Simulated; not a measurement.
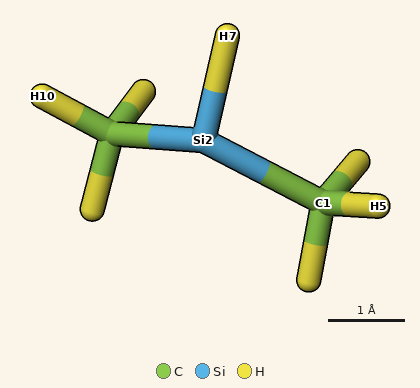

*The structure as given in the input (stick view, seen at a tilt; atoms are numbered from 1 in the order of the input).*

## Geometry relaxation of C₂H₇Si

C₂H₇Si, multiplicity 2, computed with B3LYP/def2-SVP, UKS.

Figures and captions count atoms from 1; the log counts them from 0 in places.

The input:
```yaml
crystal:
  periodic: [false, false, false]
  atoms:
    - symbol: C
      position_ang: [-0.956800, 1.082600, -1.038400]
    - symbol: Si
      position_ang: [-0.338800, -0.014600, 0.348900]
    - symbol: C
      position_ang: [-0.051300, -1.756700, -0.277600]
    - symbol: H
      position_ang: [-1.888100, 0.697200, -1.460900]
    - symbol: H
      position_ang: [-1.145900, 2.098700, -0.683100]
    - symbol: H
      position_ang: [-0.221600, 1.141300, -1.845900]
    - symbol: H
      position_ang: [-1.379500, -0.059300, 1.420400]
    - symbol: H
      position_ang: [-0.968800, -2.184000, -0.689800]
    - symbol: H
      position_ang: [0.706900, -1.767300, -1.065700]
    - symbol: H
      position_ang: [0.291900, -2.413100, 0.526000]
basis:
  gaussian:
    orbitals: def2-SVP
magnetization:
  spin_polarized: true
  initial_magnetization: 1
hamiltonian:
  xc: {name: B3LYP}
relax: {}
```

Launch command:
```bash
dft run job.yaml --threads 1 --pin off --max-ram 3480MiB --events-out events.jsonl --progress --plain --runs-dir runs
```

What the program printed:
```
The last accepted step is kept in runs//last_step.txt (removed where the run ends without a failure and the disk answers)
Functional definition: B3LYP
  name "B3LYP"
  parameter a0 = 0.2
  parameter ax = 0.72
  parameter ac = 0.81
  exchange = (1 - a0 - ax)*slater_x + ax*b88_x + a0*exact_x
  correlation = (1 - ac)*vwn_rpa_c + ac*lyp_c
882 factors; integrals over basis functions are off by at most 3.5e-4 eV
mean field evaluation 1: about -10052.2815 eV, gradient 4.3e1 eV
mean field evaluation 2: about -10046.9896 eV, gradient 5.1e1 eV
mean field evaluation 4: about -10061.4558 eV, gradient 7.9e-1 eV
mean field evaluation 8: about -10061.4615 eV, gradient 9.9e-3 eV
mean field evaluation 16: about -10061.4615 eV, gradient 6.9e-6 eV
mean field -10061.46148087 eV, -369.7518895184 hartree, gradient 6.9e-6 eV, S^2 0.751191; 0 other end points of the search recorded, 0 dependent functions left out
the calculation of the forces begins
reference -10061.46171119 eV, -369.7518979824 hartree; 17, 16 occupied and 64, 65 virtual orbitals, 882 factors
relax step   1: F+E_penalty+E_count = -10061.46148087 eV  Δ(F+E_penalty+E_count) = +0.000e0 eV  max|allowed force component| = 3.603e-1 eV/Å  Δτ_max = 0.0000 Å  (26 SCF iters, accepted)
these checks for a lower state are left out or cut short: starts, cluster_reference, orbital_swaps, neighbouring_geometries, increment
882 factors; integrals over basis functions are off by at most 3.6e-4 eV
mean field -10061.48617214 eV, -369.7527969059 hartree, gradient 3.2e-5 eV, S^2 0.751281; 0 other end points of the search recorded, 0 dependent functions left out
the calculation of the forces begins
reference -10061.48640470 eV, -369.7528054523 hartree; 17, 16 occupied and 64, 65 virtual orbitals, 882 factors
relax step   2: F+E_penalty+E_count = -10061.48617214 eV  Δ(F+E_penalty+E_count) = -2.469e-2 eV  max|allowed force component| = 2.348e-1 eV/Å  Δτ_max = 0.0509 Å  (25 SCF iters, accepted)
these checks for a lower state are left out or cut short: starts, cluster_reference, orbital_swaps, neighbouring_geometries, increment
882 factors; integrals over basis functions are off by at most 3.6e-4 eV
mean field -10061.49020170 eV, -369.7529449895 hartree, gradient 2.7e-5 eV, S^2 0.751257; 0 other end points of the search recorded, 0 dependent functions left out
the calculation of the forces begins
reference -10061.49043396 eV, -369.7529535248 hartree; 17, 16 occupied and 64, 65 virtual orbitals, 882 factors
relax step   3: F+E_penalty+E_count = -10061.49020170 eV  Δ(F+E_penalty+E_count) = -4.030e-3 eV  max|allowed force component| = 6.012e-2 eV/Å  Δτ_max = 0.0167 Å  (24 SCF iters, accepted)
these checks for a lower state are left out or cut short: starts, cluster_reference, orbital_swaps, neighbouring_geometries, increment
882 factors; integrals over basis functions are off by at most 3.6e-4 eV
mean field evaluation 32: about -10061.4904 eV, gradient 1.5e-5 eV
mean field -10061.49038729 eV, -369.7529518099 hartree, gradient 1.5e-5 eV, S^2 0.751255; 0 other end points of the search recorded, 0 dependent functions left out
the calculation of the forces begins
reference -10061.49061955 eV, -369.7529603452 hartree; 17, 16 occupied and 64, 65 virtual orbitals, 882 factors
relax step   4: F+E_penalty+E_count = -10061.49038729 eV  Δ(F+E_penalty+E_count) = -1.856e-4 eV  max|allowed force component| = 1.347e-2 eV/Å  Δτ_max = 0.0041 Å  (23 SCF iters, accepted)
these checks for a lower state are left out or cut short: starts, cluster_reference, orbital_swaps, neighbouring_geometries, increment
882 factors; integrals over basis functions are off by at most 3.6e-4 eV
mean field -10061.49041297 eV, -369.7529527533 hartree, gradient 1.5e-5 eV, S^2 0.751255; 0 other end points of the search recorded, 0 dependent functions left out
the calculation of the forces begins
reference -10061.49064519 eV, -369.7529612874 hartree; 17, 16 occupied and 64, 65 virtual orbitals, 882 factors
relax step   5: F+E_penalty+E_count = -10061.49041297 eV  Δ(F+E_penalty+E_count) = -2.567e-5 eV  max|allowed force component| = 4.478e-3 eV/Å  Δτ_max = 0.0045 Å  (22 SCF iters, accepted)
```

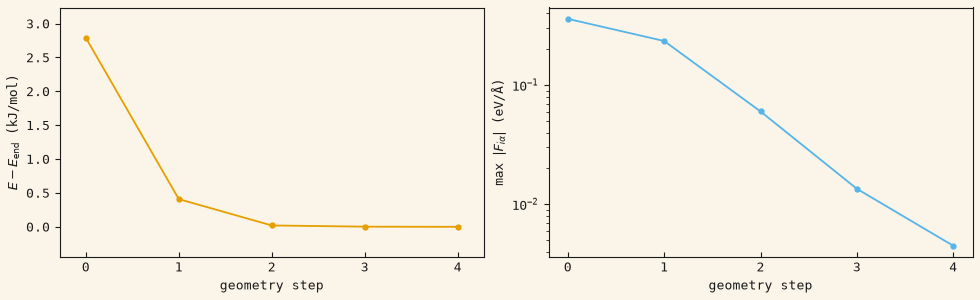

*Progress of the relaxation, step by step (the first geometry is step 0 here and step 1 in the log).*

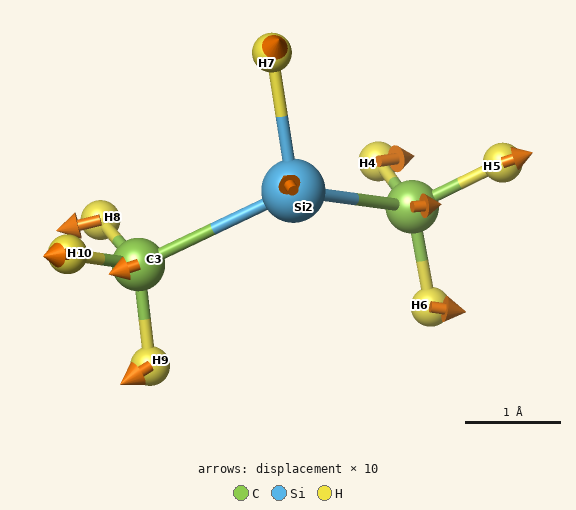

*The starting structure with the displacements as orange arrows, magnified 10 times (ball-and-stick view, seen at a tilt). The two geometries are laid on each other by the best rigid fit.*

The largest moves after the best rigid fit, 0.049 Å, are those of H4 and H8. Largest moves by element: H 0.049 Å, C 0.034 Å, Si 0.030 Å. Among the contacts that change: C1–Si2 1.874 → 1.896 Å, C1–H4 1.093 → 1.105 Å, Si2–H7 1.494 → 1.501 Å. After 4 geometry steps the energy has fallen by 2.79 kJ/mol. The largest force component goes from 0.36 to 0.0045 eV/Å. (Atoms are counted from 1 in the order of the input.)

```
882 factors; integrals over basis functions are off by at most 3.6e-4 eV
mean field -10061.49041297 eV, -369.7529527533 hartree, gradient 1.5e-5 eV, S^2 0.751255; 1 other end points of the search recorded, 0 dependent functions left out
the calculation of the forces begins
reference -10061.49064519 eV, -369.7529612874 hartree; 17, 16 occupied and 64, 65 virtual orbitals, 882 factors
Total energy: -10061.49064519 eV, -369.7529612874 hartree
Atom 0 at    -0.965668     1.112514    -1.051964 Å, force     0.002265    -0.002096     0.003873 eV/Å
Atom 1 at    -0.365402    -0.025177     0.340916 Å, force     0.000222     0.000002    -0.000239 eV/Å
Atom 2 at    -0.040491    -1.788823    -0.274519 Å, force     0.000169     0.004478     0.002145 eV/Å
Atom 3 at    -1.908165     0.733060    -1.486344 Å, force     0.000953     0.003218    -0.001628 eV/Å
Atom 4 at    -1.151304     2.131892    -0.678205 Å, force    -0.002357    -0.000416    -0.001747 eV/Å
Atom 5 at    -0.221251     1.177306    -1.861827 Å, force    -0.002188     0.000459    -0.000122 eV/Å
Atom 6 at    -1.370798    -0.047075     1.455632 Å, force     0.001634     0.000206    -0.001197 eV/Å
Atom 7 at    -0.962544    -2.232067    -0.692044 Å, force     0.002770    -0.002496    -0.000087 eV/Å
Atom 8 at     0.728279    -1.799780    -1.063889 Å, force    -0.001567    -0.001575     0.000400 eV/Å
Atom 9 at     0.305343    -2.437051     0.546144 Å, force    -0.001903    -0.001779    -0.001398 eV/Å
Dipole moment:    -0.012418    -0.046084    -0.157206 e Å
```

Trajectory as extended XYZ (Å, eV, eV/Å), 5 frames, from step=1 to step=5:
```
10
Properties=species:S:1:pos:R:3:forces:R:3 step=1 energy=-10061.46148
C    -0.9568    1.0826   -1.0384    0.1938   0.2143  -0.0158
Si   -0.3388   -0.0146    0.3489   -0.1761  -0.0022   0.1961
C    -0.0513   -1.7567   -0.2776    0.2808  -0.0534   0.0552
H    -1.8881    0.6972   -1.4609   -0.3382  -0.1801  -0.1206
H    -1.1459    2.0987   -0.6831   -0.0600   0.2899   0.0724
H    -0.2216    1.1413   -1.8459    0.1805   0.0389  -0.2357
H    -1.3795   -0.0593    1.4204   -0.0215   0.0461   0.1980
H    -0.9688   -2.1840   -0.6898   -0.3603  -0.1124  -0.1398
H     0.7069   -1.7673   -1.0657    0.2037  -0.0370  -0.2151
H     0.2919   -2.4131    0.5260    0.0971  -0.2042   0.2053
10
Properties=species:S:1:pos:R:3:forces:R:3 step=2 energy=-10061.48617
C    -0.9620    1.1107   -1.0498   -0.0437   0.0079  -0.0445
Si   -0.3849   -0.0325    0.3366    0.1742   0.1191   0.2348
C    -0.0387   -1.7845   -0.2740   -0.0246  -0.0501  -0.0294
H    -1.9055    0.7376   -1.4787   -0.1061  -0.0083  -0.0778
H    -1.1387    2.1329   -0.6858   -0.0104   0.0479   0.0491
H    -0.2214    1.1653   -1.8613    0.0524  -0.0148  -0.0358
H    -1.3811   -0.0488    1.4614   -0.0110  -0.0197  -0.0605
H    -0.9588   -2.2302   -0.6841   -0.0811  -0.0875  -0.0567
H     0.7220   -1.7911   -1.0686    0.0401   0.0225  -0.0457
H     0.3171   -2.4345    0.5382    0.0101  -0.0170   0.0665
10
Properties=species:S:1:pos:R:3:forces:R:3 step=3 energy=-10061.49020
C    -0.9641    1.1109   -1.0501   -0.0223   0.0192  -0.0374
Si   -0.3703   -0.0265    0.3419    0.0183   0.0221   0.0601
C    -0.0403   -1.7859   -0.2739   -0.0024  -0.0430  -0.0209
H    -1.9089    0.7361   -1.4834   -0.0036   0.0002  -0.0041
H    -1.1445    2.1329   -0.6818   -0.0008   0.0032   0.0102
H    -0.2208    1.1691   -1.8614    0.0056  -0.0014  -0.0022
H    -1.3776   -0.0493    1.4555    0.0040  -0.0014  -0.0099
H    -0.9618   -2.2332   -0.6883   -0.0023  -0.0040  -0.0030
H     0.7244   -1.7936   -1.0671    0.0041   0.0031  -0.0034
H     0.3119   -2.4358    0.5425   -0.0004   0.0020   0.0106
10
Properties=species:S:1:pos:R:3:forces:R:3 step=4 energy=-10061.49039
C    -0.9651    1.1122   -1.0511   -0.0063   0.0064  -0.0119
Si   -0.3675   -0.0255    0.3423   -0.0022   0.0005   0.0045
C    -0.0403   -1.7880   -0.2740    0.0000  -0.0135  -0.0066
H    -1.9093    0.7364   -1.4854    0.0047  -0.0007   0.0033
H    -1.1474    2.1333   -0.6801    0.0008  -0.0025   0.0027
H    -0.2213    1.1732   -1.8620   -0.0007   0.0003   0.0030
H    -1.3750   -0.0486    1.4551    0.0027   0.0006  -0.0009
H    -0.9618   -2.2345   -0.6896    0.0030   0.0046   0.0019
H     0.7261   -1.7969   -1.0658   -0.0009   0.0009   0.0029
H     0.3095   -2.4368    0.5445   -0.0011   0.0034   0.0011
10
Properties=species:S:1:pos:R:3:forces:R:3 step=5 energy=-10061.49041
C    -0.9657    1.1125   -1.0520    0.0023  -0.0021   0.0039
Si   -0.3654   -0.0252    0.3409    0.0002   0.0000  -0.0002
C    -0.0405   -1.7888   -0.2745    0.0002   0.0045   0.0021
H    -1.9082    0.7331   -1.4863    0.0010   0.0032  -0.0016
H    -1.1513    2.1319   -0.6782   -0.0024  -0.0004  -0.0017
H    -0.2213    1.1773   -1.8618   -0.0022   0.0005  -0.0001
H    -1.3708   -0.0471    1.4556    0.0016   0.0002  -0.0012
H    -0.9625   -2.2321   -0.6920    0.0028  -0.0025  -0.0001
H     0.7283   -1.7998   -1.0639   -0.0016  -0.0016   0.0004
H     0.3053   -2.4371    0.5461   -0.0019  -0.0018  -0.0014
```

Results in brief:

- outcome: converged
- total energy: −369.752961 hartree
- basis functions: 81
- largest force: 0.005 eV/Å
- ⟨S²⟩: 0.751
- SCF solution under orbital rotations: stable
- dipole moment: 0.79 D
- hardware: 1 thread of Arm Neoverse V1, 112 GiB of memory available, shared host
- wall time: 26 s
- peak memory: 0.19 GiB
